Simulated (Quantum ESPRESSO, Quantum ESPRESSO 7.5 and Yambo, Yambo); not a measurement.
**WSeS (2H monolayer (Janus)): Bethe-Salpeter spectra with Yambo**

Wanted: excitons and ε₂ of WSeS (2H monolayer (Janus)), with cost.

Calculated with Quantum ESPRESSO 7.5 and Yambo 5.3.0; PBE and many-body steps on it, plane waves.

**1. Starting point**

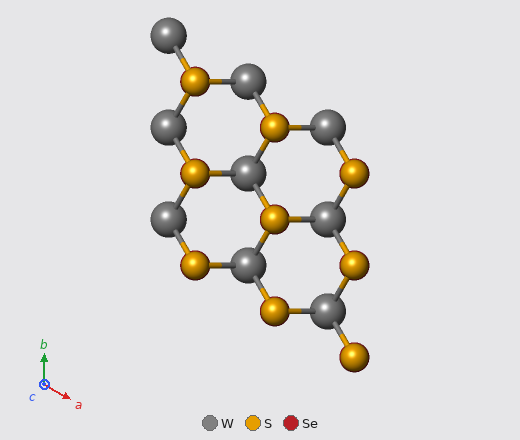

The starting structure, seen from above (tungsten grey, sulfur orange, selenium red). 3×3×1 cells are drawn.

The cell holds 3 atoms: 1 W, 1 S and 1 Se. Its edges and angles: a = 3.253 Å, b = 3.253 Å, c = 16.000 Å, α = 90.0°, β = 90.0°, γ = 120.0°. Vacuum lies along c.

The structure was relaxed with PBE. The runs that relaxed it are not among those shown. Spin-orbit coupling is left out unless a step names it.

**2. Empty states on the mesh, 9×9×1 mesh, 86 bands**

This step: Quantum ESPRESSO 7.5; DFT, PBE, plane waves, norm-conserving pseudopotentials.

The sums over transitions need many empty states on a uniform mesh; this step solves for them.

The input, pw.in:

```
&control
  calculation = 'nscf'
  prefix = 'x'
  outdir = 'o'
  pseudo_dir = 'pseudo'
/
&system
  ibrav = 0
  nat = 3
  ntyp = 3
  ecutwfc = 78.0
  nbnd = 86
  force_symmorphic = .true.
/
&electrons
  conv_thr = 1e-9
  electron_maxstep = 80
  diago_full_acc = .true.
  diago_thr_init = 5e-6
/
ATOMIC_SPECIES
  W 183.84 W.upf
  S 32.06 S.upf
  Se 78.971 Se.upf
CELL_PARAMETERS angstrom
  3.2527246284 -0.0000000001 0.0000000000
  -1.6263623141 2.8169421597 0.0000000000
  0.0000000000 0.0000000000 16.0000000000
ATOMIC_POSITIONS crystal
  W 0.3333333333 0.6666666667 0.5036868736
  S 0.6666666667 0.3333333333 0.5997423433
  Se 0.6666666667 0.3333333333 0.3965707831
K_POINTS automatic
  9 9 1 0 0 0
```

Run with:

```sh
OMP_NUM_THREADS=1 mpirun -n 4 pw.x -nk 4 -in pw.in > pw.out
```

The program printed:

```text
Program PWSCF v.7.5 starts

     This program is part of the open-source Quantum ESPRESSO suite
     for quantum simulation of materials; please cite
         "P. Giannozzi et al., J. Phys.:Condens. Matter 21 395502 (2009);
         "P. Giannozzi et al., J. Phys.:Condens. Matter 29 465901 (2017);
         "P. Giannozzi et al., J. Chem. Phys. 152 154105 (2020);
     in publications or presentations arising from this work. More details at

     Atomic positions and unit cell read from directory:
     o/x.save/

     Message from routine setup:
[...]
k = 0.0000 0.2566 0.0000 ( 11563 PWs)   bands (ev):

[...]
28.3099  28.4098  28.5357  28.8636  29.6586  29.8539  30.1370  30.2323
    30.5204  30.7861  31.3632  31.6121  31.7339  32.2189  32.2733  32.5017
    32.7597  33.2306  33.4800  33.5460  33.9849  34.5731

          k = 0.0000 0.3849 0.0000 ( 11539 PWs)   bands (ev):

     [... further k-points ...]

     highest occupied, lowest unoccupied level (ev):     1.4013    3.0960

     XML data file, pseudopotentials, collected wavefunctions

=------------------------------------------------------------------------------=
   JOB DONE.
=------------------------------------------------------------------------------=
```

Elapsed: 33 s, on 4 MPI ranks of Arm Neoverse V1, shared host; peak memory 0.65 GiB; 2.2 min of CPU time.

This step gave:

| Property | Result |
| --- | --- |
| gap | 1.695 eV |
| k of the valence top | 0.3333, 0.3333, 0 |
| k of the conduction bottom | 0.3333, 0.3333, 0 |
| least direct gap | 1.695 eV |
| k points computed | 12 |
| lowest point of the top converged band, above the valence top | 31.64 eV |

On this mesh the gap is 1.695 eV.

The density comes from a self-consistent run that is not shown.

**3. Conversion and set-up**

This step: Yambo 5.3.0; conversion and set-up on PBE, plane waves, norm-conserving pseudopotentials.

The states are converted to the many-body program's format and the q mesh is built.

Run with:

```sh
(cd o/x.save; p2y > p2y.log; mv SAVE ../..); yambo > setup.log
```

The program printed:

```text
 Yambo, version 5.3.0

 [02] CORE Variables Setup
 =========================

  [02.01] Unit cells
  ==================

  Cell kind             :  HCP
  Atoms in the cell     :  W  S  Se
  number of W  atoms    :  1
  number of S  atoms    :  1
  number of Se atoms    :  1

  List of atomic masses
  Mass of W     :  183.8400
  Mass of S     :  32.06000
  Mass of Se    :  78.97100

  List of atomic coordinates    : [cc]
  W1       : -0.18136E-09   3.5488       15.229      order 1
  S1       :   3.07338   1.77442  18.13358  order 2
[...]
K/Q-points units:
 rlu = crystal or reduced units; cc = cartesian coordinates; iku = interal k-units

 Q [ 1]         [rlu]:  0.000000  0.000000  0.000000
 Q [ 2]         [rlu]:  0.16272E-16  0.11111       0.0000
 Q [ 3]         [rlu]:  0.32544E-16  0.22222       0.0000
[...]
Q [ 8]         [rlu]:  0.111111  0.333333  0.000000
 Q [ 9]         [rlu]:  0.111111  0.444444  0.000000
 Q [10]         [rlu]:  0.222222  0.222222  0.000000
 Q [11]         [rlu]:  0.222222  0.333333  0.000000
 Q [12]         [rlu]:  0.333333  0.333333  0.000000

  [03.01] X indexes
  =================

   [03.01.01] Sigma indexes
   ========================

 [06] Game Over & Game summary
```

**4. Screening and self-energy, 9×9×1 mesh, 86 bands, screening to 129.3 eV**

G0W0 replaces the xc potential by the self-energy, built once from these orbitals. Only a window of levels is corrected, while the sums run over the empty bands that the input names.

This step: G0W0 on PBE, plane waves, norm-conserving pseudopotentials.

The input, gw1.in:

```
HF_and_locXC
gw0
dyson
ppa
em1d
rim_cut
rim_w
RandQpts= 3000000
RandGvec= 100 RL
CUTGeo= "slab z"
RandGvecW= 9 RL
EXXRLvcs= 78 Ry
VXCRLvcs= 312 Ry
Chimod= "HARTREE"
% BndsRnXp
 1 | 86 |
%
NGsBlkXp= 9.5 Ry
% LongDrXp
 1 | 1 | 0 |
%
% GbndRnge
 1 | 86 |
%
DysSolver= "n"
ExtendOut
PPAPntXp= 27.21138 eV
% QPkrange
 1 | 12 | 15 | 22 |
%
```

Run with:

```sh
OMP_NUM_THREADS=1 mpirun -n 4 yambo -F gw1.in -J gw1 -C gw1 > gw1.log
```

The program printed:

```text
 Yambo, version 5.3.0

 [02] CORE Variables Setup
 =========================

  [... cell, symmetries and grids as in the set-up ...]

  [02.05] Energies & Occupations
  ==============================

  [X] === General ===
  [X] Electronic Temperature                        :  0.000000  0.000000 [eV K]
  [X] Bosonic    Temperature                        :  0.000000  0.000000 [eV K]
  [X] Finite Temperature mode                       : no
  [X] El. density                                   :  0.24556E+24 [cm-3]
[...]
Sc bands terminator                              : no
  Sx RL components                                 :  11551

  QP @ state[ 1 ] K range                          :   1  12
  QP @ state[ 1 ] b range                          :  15  22
  GF energies kind                                 : Perdew, Burke & Ernzerhof(X)+Perdew, Burke & Ernzerhof(C)
  GF WF`s kind                                     : Perdew, Burke & Ernzerhof(X)+Perdew, Burke & Ernzerhof(C)
  Xs energies kind                                 : Perdew, Burke & Ernzerhof(X)+Perdew, Burke & Ernzerhof(C)
  Xs WF`s kind                                     : Perdew, Burke & Ernzerhof(X)+Perdew, Burke & Ernzerhof(C)

 [14] Game Over & Game summary
```

This step gave:

- G0W0 gap on the mesh: 2.653 eV
- starting gap on the mesh: 1.695 eV
- k of the valence top: 0.3333, 0.3333, 0
- k of the conduction bottom: 0.1111, 0.2222, 0
- least direct G0W0 gap on the computed points: 2.778 eV

The gap on the mesh goes from 1.69 eV to 2.65 eV, a correction of +0.96 eV.

The gap opens by 0.958 eV; the next steps shift the empty bands rigidly by 1.083 eV, the correction at the start's least direct gap.

**5. Excitons**

Light makes an electron and a hole together. The Bethe-Salpeter equation adds their screened attraction and their exchange, in a window of bands around the gap.

This step: Bethe-Salpeter equation on PBE with a scissors shift, plane waves, norm-conserving pseudopotentials.

The input, bse2.in:

```
optics
bss
bse
em1s
dipoles
rim_cut
rim_w
RandQpts= 3000000
RandGvec= 100 RL
CUTGeo= "slab z"
RandGvecW= 9 RL
Chimod= "HARTREE"
BSKmod= "SEX"
BSEmod= "resonant"
BSSmod= "d"
BSENGexx= 30 Ry
BSENGBlk= 6 Ry
% BSEQptR
 1 | 1 |
%
% BSEBands
 13 | 25 |
%
% BEnRange
 0 | 8 | eV
%
% BDmRange
 0.1 | 0.1 | eV
%
BEnSteps= 161
% BLongDir
 1 | 0 | 0 |
%
% BndsRnXs
 1 | 50 |
%
NGsBlkXs= 6 Ry
% LongDrXs
 1 | 1 | 0 |
%
% KfnQP_E
 1.083 | 1.0 | 1.0 |
%
WRbsWF
```

Run with:

```sh
OMP_NUM_THREADS=1 mpirun -n 4 yambo -F bse2.in -J bse2 -C bse2 > bse2.log
```

The program printed:

```text
 Yambo, version 5.3.0

 [02] CORE Variables Setup
 =========================

  [... cell, symmetries and grids as in the set-up ...]

  [02.05] Energies & Occupations
  ==============================

  [X] === General ===
  [X] Electronic Temperature                        :  0.000000  0.000000 [eV K]
  [X] Bosonic    Temperature                        :  0.000000  0.000000 [eV K]
  [X] Finite Temperature mode                       : no
  [X] El. density                                   :  0.24556E+24 [cm-3]
  [X] Fermi Level                                   :  1.401329 [eV]

  [X] === Gaps and Widths ===
  [X] Conduction Band Min                           :  1.694716 [eV]
  [X] Valence Band Max                              :  0.000000 [eV]
  [X] Filled Bands                                  :  18
  [X] Empty Bands                                   :   19   86
  [X] Direct Gap                                    :  1.694716 [eV]
  [X] Direct Gap localized at k                     :  12
  [X] Indirect Gap                                  :  1.694716 [eV]
  [X] Indirect Gap between kpts                     :  12  12
  [X] Last valence band width                       :  1.114604 [eV]
  [X] 1st conduction band width                     :  1.200854 [eV]

 [03] Transferred momenta grid and indexing
 ==========================================

 [BZ sampling] Q-grid is User defined and/or read from the database

 IBZ Q-points                                      :  12
 BZ  Q-points                                      :   81

 K/Q-points units:
 rlu = crystal or reduced units; cc = cartesian coordinates; iku = interal k-units

 Q [ 1]         [rlu]:  0.000000  0.000000  0.000000
 Q [ 2]         [rlu]:  0.16272E-16  0.11111       0.0000
 Q [ 3]         [rlu]:  0.32544E-16  0.22222       0.0000
 Q [ 4]         [rlu]:  0.48816E-16  0.33333       0.0000
 Q [ 5]         [rlu]:  0.65088E-16  0.44444       0.0000
 Q [ 6]         [rlu]:  0.111111  0.111111  0.000000
 Q [ 7]         [rlu]:  0.111111  0.222222  0.000000
 Q [ 8]         [rlu]:  0.111111  0.333333  0.000000
 Q [ 9]         [rlu]:  0.111111  0.444444  0.000000
 Q [10]         [rlu]:  0.222222  0.222222  0.000000
 Q [11]         [rlu]:  0.222222  0.333333  0.000000
 Q [12]         [rlu]:  0.333333  0.333333  0.000000

  [03.01] X + BSE indexes
  =======================

   [03.01.01] Sigma indexes
   ========================

 [04] Coloumb potential Random Integration (RIM)
 ===============================================

 Performing RIM of v_slab

  [04.01] RIM initialization
  ==========================

  * Diagonal components only detected *

  8 x (sBL volume)        :  0.024763 [a.u.]
  sBZ random points       :  3000000
  Points outside the sBZ  :  24000829
  RL volume               :  0.250725 [a.u.]
  Integrated volume       :  0.250716 [a.u.]

  [04.02] RIM integrals
  =====================

  Gamma point sphere radius             :  0.030794 [a.u.]
  Points outside the sphere             :  2398884
  [Int_sBZ(q=0) 1/q^2]*(Vol_sBZ)^(-1/3) =:  7.356624
                                 should be <:  7.795600

  Summary of Coulomb integrals for non-metallic bands |Q|[au] RIM/Bare

  Q [1] 0.100000E-4 0.943689 * Q [2] 0.131148 0.942781
  Q [6] 0.227154 1.006085 * Q [3] 0.262295 1.011616
  Q [7] 0.346984 1.013797 * Q [4] 0.393443 1.012521
  Q [10] 0.454309 1.010509 * Q [8] 0.472860 1.009889
  Q [5] 0.524591 1.008335 * Q [11] 0.571659 1.007178
  Q [9] 0.600994 1.006531 * Q [12] 0.681463 1.005144
  Non-periodic chartesian directions : none
  Optical renormalization            :  30.23562 [au]
  Polarizability dimension           : length

 [05] Coloumb potential CutOffslab
 =================================

 Cut directionsZ
 Slab Cutoff:Z
 Symmetry test passed : yes

 [06] External/Internal QP corrections
 =====================================

 [QP_apply] Action to be applied: USER defined scissor

  [06.01]  QP corrections report
  ==============================

  [K+QP] === General ===
[...]
[WR./bse2//ndb.em1s]------------------------------------------------------------
  Brillouin Zone Q/K grids (IBZ/BZ)                :   12   81   12   81
  RL vectors                                       :  14311 [WF]
  Coulomb cutoff potential                         : slab z
  Electronic Temperature                           :  0.000000 [K]
  Bosonic    Temperature                           :  0.000000 [K]
  Static diel. fun.  energies                      : Perdew, Burke & Ernzerhof(X)+Perdew, Burke & Ernzerhof(C)
  wavefunctions                                    : Perdew, Burke & Ernzerhof(X)+Perdew, Burke & Ernzerhof(C)
  Global Gauge                                     : length
  X matrix size                                    :  271
  X band range                                     :    1   50
  X e/h energy range                               : -1.000000 -1.000000 [eV]
  X Time ordering                                  : T
  X Hxc Kernel                                     : HARTREE
  X Drude frequency                                :  0.000000  0.000000
  X poles                                          :  100.0000 [o/o]
  RL vectors in the sum                            :  14311
  [r,Vnl] included                                 : yes
  Field direction                                  :  0.707107E-5  0.707107E-5   0.00000
  BZ energy Double Grid                            : no
  BZ energy DbGd points                            : 0
  BZ Q point size factor                           : -1.000000
  X Optical Averaged directions                    : none

 [09] Bethe Salpeter Equation driver
 ===================================

 [WARNING] Coulomb cutoff at q=0. Default/Suggested Lkind= bar

  [09.01] Bethe Salpeter Equation @q1
  ===================================

   [09.01.01] Transition pre-analysis @q1
   ======================================

   [09.01.02] Transition Groups build-up @q1
   =========================================

   [BSK] Transition groups (total):  24
   [BSK] Size (resonant):   3402
   [BSK]         (total):   3402
   [BSK] N. of matrices :  1

   [09.01.03] Loading Dipoles @q1
   ==============================

   [09.01.04] Independent Particles properties @q1
   ===============================================

   Optical renormalization       :  30.23562 [a.u.]
   Polarizability dimension      : length

   ==========================================================

   [BSE] Exchange components :  2825
   [BSE] Correlation components :   271   815

    [09.01.05.01] RIM-W interpolation
    =================================

    [WARNING] RIM-W works only for 2D semiconductors with slab cutoff
    Found compatible q grid: 2D
    q_min[ 1 ]:  0.11111      0.14395E-11   0.0000     [rlu]
     0.111111  0.055556  0.000000 [iku]
    q_min[ 2 ]:  0.16272E-16  0.11111       0.0000     [rlu]
     0.39444E-11  0.11111       0.0000     [iku]
    G-vectors :   9
    G-vectors loaded:   61
    Number of interpolated frequencies:  1

    Evaluating coefficients q = 0

    [09.01.05.02] RIM-W integrals
    =============================

    8 x (sBL volume)        :  0.024763 [a.u.]
    sBZ random points       :  3000000
    Points outside the sBZ  :  24000829
    RL volume               :  0.250725 [a.u.]
    Integrated volume       :  0.250716 [a.u.]

    [09.01.05.03] RIM integrals
    ===========================

    Comparison between head Wc = W - v averages: < Wc > [au] RIM-W/RIM

     < -Wc [Q = 1] > 0.283629E-1 0.426512E-4 * < -Wc [Q = 2] > 0.005311 0.005197
     < -Wc [Q = 3] > 0.001113 0.001097 * < -Wc [Q = 4] > 0.402866E-3 0.399398E-3
     < -Wc [Q = 5] > 0.188406E-3 0.187368E-3 * < -Wc [Q = 6] > 0.001574 0.001546
     < -Wc [Q = 7] > 0.555962E-3 0.550498E-3 * < -Wc [Q = 8] > 0.249369E-3 0.247908E-3
     < -Wc [Q = 9] > 0.129827E-3 0.129306E-3 * < -Wc [Q = 10] > 0.277706E-3 0.276059E-3
     < -Wc [Q = 11] > 0.149796E-3 0.149226E-3 * < -Wc [Q = 12] > 0.912367E-4 0.909846E-4

    Comparison between head Wc = W - v averages: < Wc > [au] RIM-W/RIM

     < -Wc [G = 1,G`=0] > 0.283629E-1 0.426512E-4 * < -Wc [G = 2,G`=0] >-0.001321 0.000000
     < -Wc [G = 3,G`=0] >-0.001321 0.000000 * < -Wc [G = 4,G`=0] >-0.996173E-5  0.00000
     < -Wc [G = 5,G`=0] >-0.996210E-5  0.00000 * < -Wc [G = 6,G`=0] > 0.103097E-3  0.00000
     < -Wc [G = 7,G`=0] > 0.103097E-3  0.00000 * < -Wc [G = 8,G`=0] >-0.125436E-4  0.00000
     < -Wc [G = 9,G`=0] >-0.125435E-4  0.00000

    [09.01.05.04] Screened interaction header I/O
    =============================================

    [09.01.05.05] Main kernel loop
    ==============================

    [09.01.05.06] Wave-Function Phases
    ==================================

    [BSE] WF phases found       :  86.11111 [o/o]

   [09.01.06] BSE solver(s) @q1
   ============================

   [09.01.07] Diago Solver @q1
   ===========================

 [12] Game Over & Game summary
```

Numbers from this step:

```yaml
transitions_in_the_window: 3402
direct_gap_of_the_transition_levels: 2.778 eV
lowest_state: 2.098 eV
first_strong_exciton_over_a_fiftieth_of_the_strongest_listed: 2.098 eV
binding_of_the_lowest_state_below_the_direct_gap: 0.6802 eV
```

The lowest state lies at 2.098 eV, 0.680 eV under the direct gap.

Lines within 3 meV are set at the lowest of them, and the highest group, which the list may cut short, is left out; lines within 3 meV are set at the lowest of them, and the highest group, which the list may cut short, is left out. Lines of the exciton spectrum (strongest = 100):

```
position (eV)  lines merged  strength, relative
        2.098             2                  63
        2.796             2                  30
        2.800             1                 0.2
        2.833             1                 0.0
        2.841             2                  35
        2.851             2                 100
        2.860             2                 3.8
        2.865             1                 0.0
        2.874             1                 0.0
        2.892             2                 4.0
        2.908             1                 0.0
        2.911             1                 0.0
        2.918             2                 0.6
```

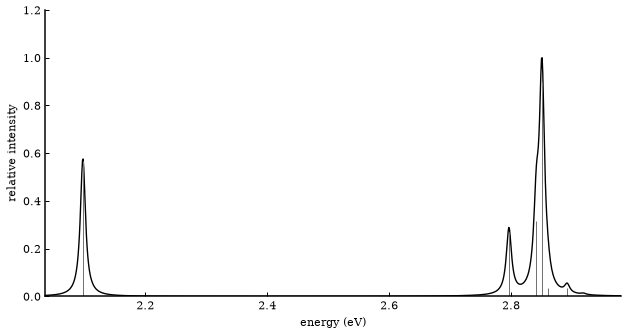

The exciton spectrum, broadened with Lorentzians of width 0.010 eV; bars mark the lines.

The Im polarisability of the sheet has structure finer than the step of the table below, so its rows give means over 0.5 eV, whole bins alone (the curve runs from 0 to 8 eV). Peaks (eV: height): BSE 2.10: 11.9, 2.85: 33.6, 3.35: 28.9, 3.95: 21.3, 4.85: 18.7; no electron-hole interaction 2.80: 9.42, 3.55: 23.0, 4.05: 24.6, 4.85: 19.1, 5.60: 19.2, 6.55: 13.7, 7.20: 10.9.

Sheet polarisability (bohr); field along x; broadening 0.1 eV; transition window only. Limits: finite bands, cutoff and mesh; exchange with frozen shells missing; no spin-orbit coupling; exciton not shown settled in the k mesh. The Im polarisability of the sheet by photon energy; means over each step:

```
photon energy (eV)    BSE  no electron-hole interaction
               0.5  0.239                         0.132
               1.0  0.379                         0.179
               1.5  0.820                         0.265
               2.0   5.89                         0.478
               2.5   6.47                          2.57
               3.0   24.4                          4.44
               3.5   21.0                          14.5
               4.0   19.1                          19.3
               4.5   12.1                          15.7
               5.0   12.2                          15.0
               5.5   8.30                          14.1
               6.0   7.89                          10.1
               6.5   8.30                          10.9
               7.0   6.23                          8.30
               7.5   4.78                          9.17
```

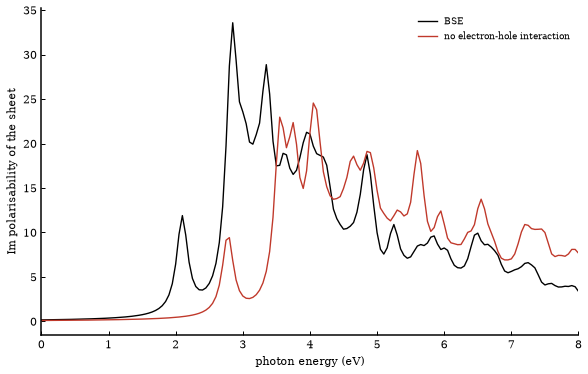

Im polarisability of the sheet, plotted against photon energy.

(Part 1 of 3 ends here.)

[Paths, hosts, dates, memory and timing lines, banners, echoed tables and standing remarks are left out of the program output.]

[Logs are printed without paths, hosts, clocks, repeated set-up lines and the standing remarks that a program may print on its own settings, such as how far it seeks lower states.]

[Runs of the session that timed out or met a known fault of the program may be left out.]

[Hosts, paths, dates, database ids (printed as entryN), source tags and the programs' standing remarks are cut or masked in the printed files.]
